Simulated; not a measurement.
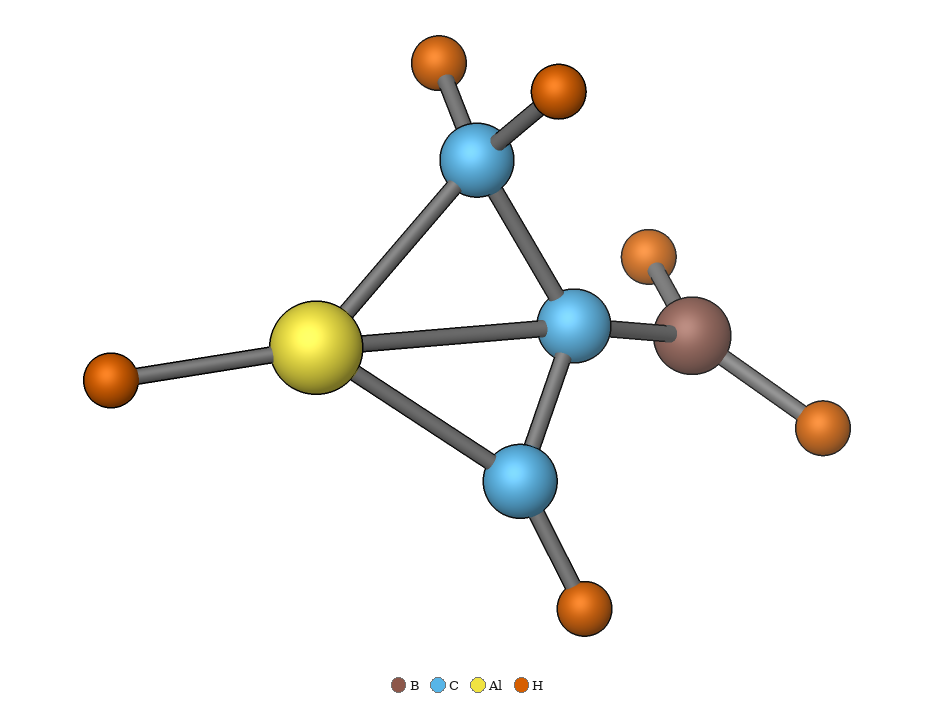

Rendered structure (ball-and-stick style). Every bond is drawn as one stick, whatever its order.

Which formula does it have?

Answer. C₃H₆AlB, 11 atoms: 3 carbon, 6 hydrogen, 1 aluminium and 1 boron.

Give the symmetry (Schoenflies symbol).

Answer. C1.

Count the bonded pairs by element.

Answer. 3 C–H, 3 C–Al, 2 C–C, 2 B–H, 1 C–B, 1 Al–H. Sticks follow a distance rule.

The parts below concern this one geometry. Atoms keep their numbers from picture to picture. Computed geometry: PBE0-D4/def2-TZVP optimisation.

**Geometry**

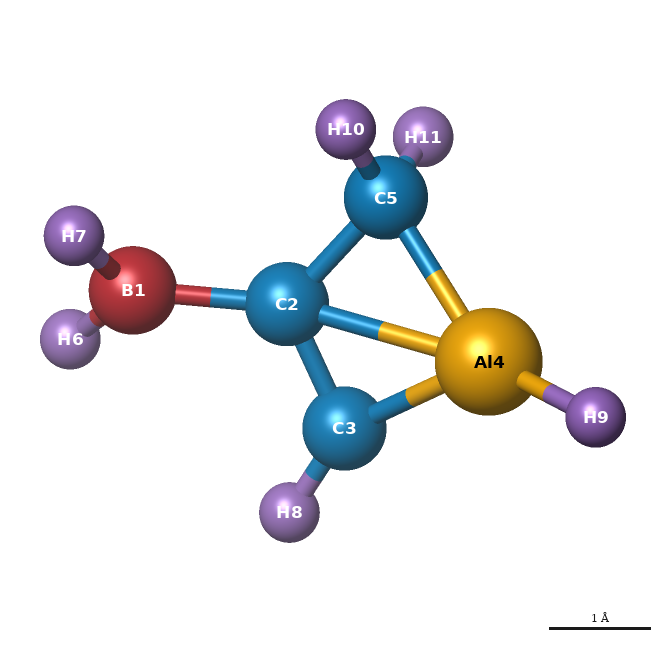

Estimate the angles B1–C2–Al4, B1–C2–C5, C2–B1–H6, C2–C3–Al4, C2–Al4–C3, C2–C5–Al4, C2–C5–H10, C3–C2–C5, C3–Al4–C5, C3–Al4–H9, Al4–C3–H8, C5–Al4–H9.

```csv
angle,degrees
B1–C2–Al4,156.0
B1–C2–C5,126.2
C2–B1–H6,120.6
C2–C3–Al4,85.8
C2–Al4–C3,37.0
C2–C5–Al4,80.1
C2–C5–H10,115.0
C3–C2–C5,113.4
C3–Al4–C5,77.3
C3–Al4–H9,138.9
Al4–C3–H8,150.1
C5–Al4–H9,140.6
```

**Vibrations**

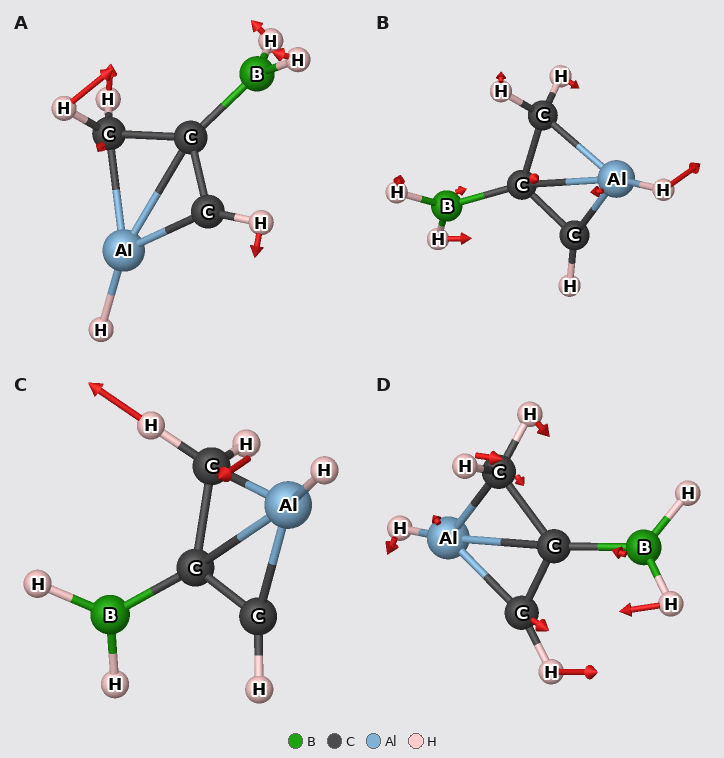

4 normal modes of one molecule or complex, as arrows. Harmonic vibrations computed with RKS PBE0-D4/def2-TZVP at a stationary point of the same level.

Match the panels to the wavenumbers 474 cm⁻¹, 709 cm⁻¹, 1023 cm⁻¹, 3127 cm⁻¹.

Answer. A: 1023 cm⁻¹, angle bending
B: 474 cm⁻¹
C: 3127 cm⁻¹, out-of-phase stretching of 2 C–H bonds
D: 709 cm⁻¹

**Dipole moment**

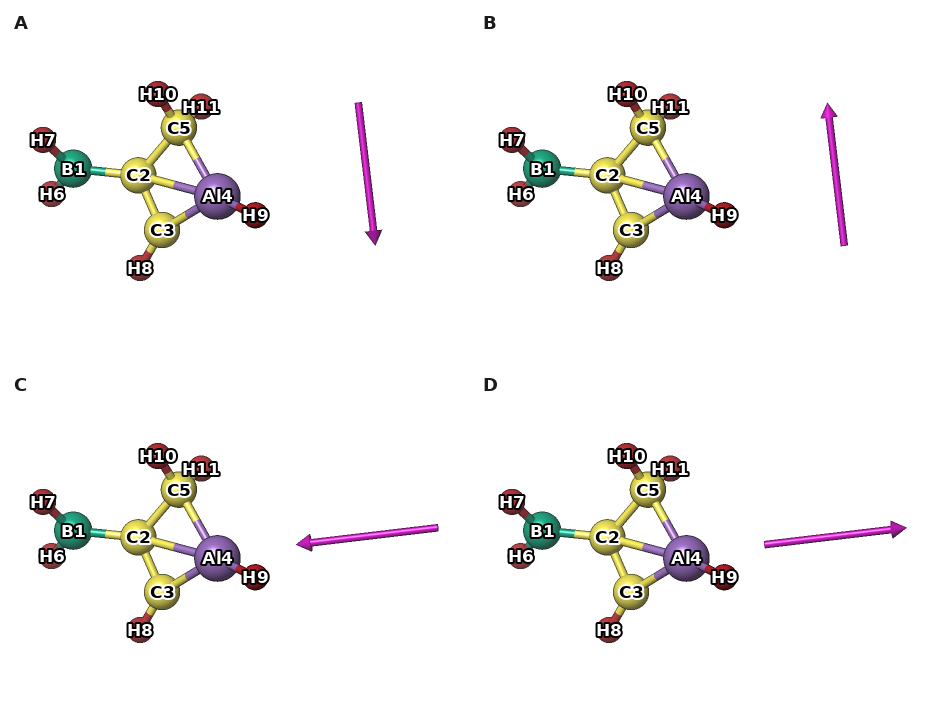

The same molecule four times, each with an arrow. Properties computed with RKS PBE0-D4/def2-TZVP.

Which arrow points along the dipole moment, from the negative to the positive end?

Answer. D. The dipole moment is 0.84 D; it points from the side of H6 to the side of H9 (the outermost atoms at the two ends).

**Charges**

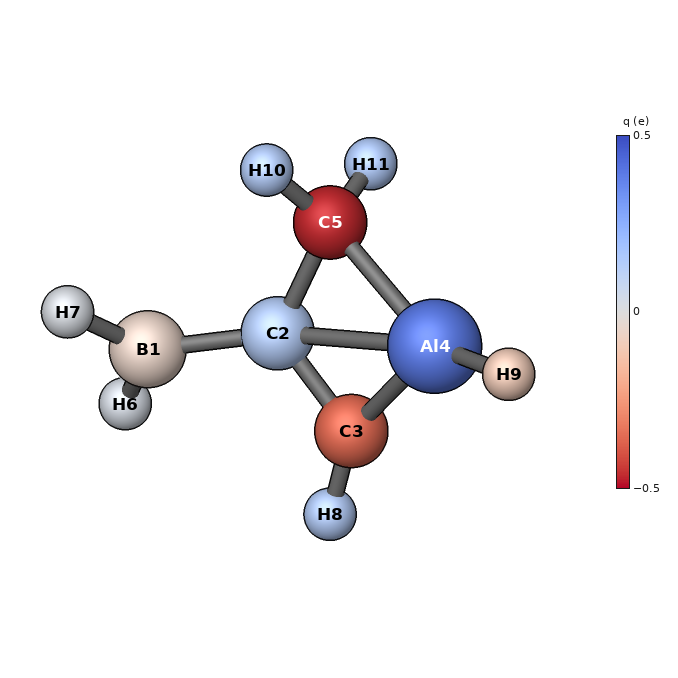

Atoms are coloured by their Mulliken charges. Level of theory: RKS PBE0-D4/def2-TZVP.

List the Mulliken charges.

| atom | value (e) |
| --- | --- |
| B1 | −0.05 |
| C2 | 0.13 |
| C3 | −0.35 |
| Al4 | 0.39 |
| C5 | −0.46 |
| H6 | 0.03 |
| H7 | 0.02 |
| H8 | 0.13 |
| H9 | −0.09 |
| H10 | 0.13 |
| H11 | 0.14 |

Mulliken values depend strongly on the basis set and can even reverse the polarity of a bond.

Wall-clock times with 11 atoms in the input: PBE0-D4/def2-TZVP relaxation, 49 s; PBE0-D4/def2-TZVP vibrational analysis, 3.9 min. They ran on 2 threads of Arm Neoverse V2. Launch command: `dft run in.yaml --threads 2 --pin off --events-out ev --progress --plain --max-ram 4352MiB`. The times give a sense of scale, and aren't a controlled comparison. The hosts were shared, and the program was a development build.
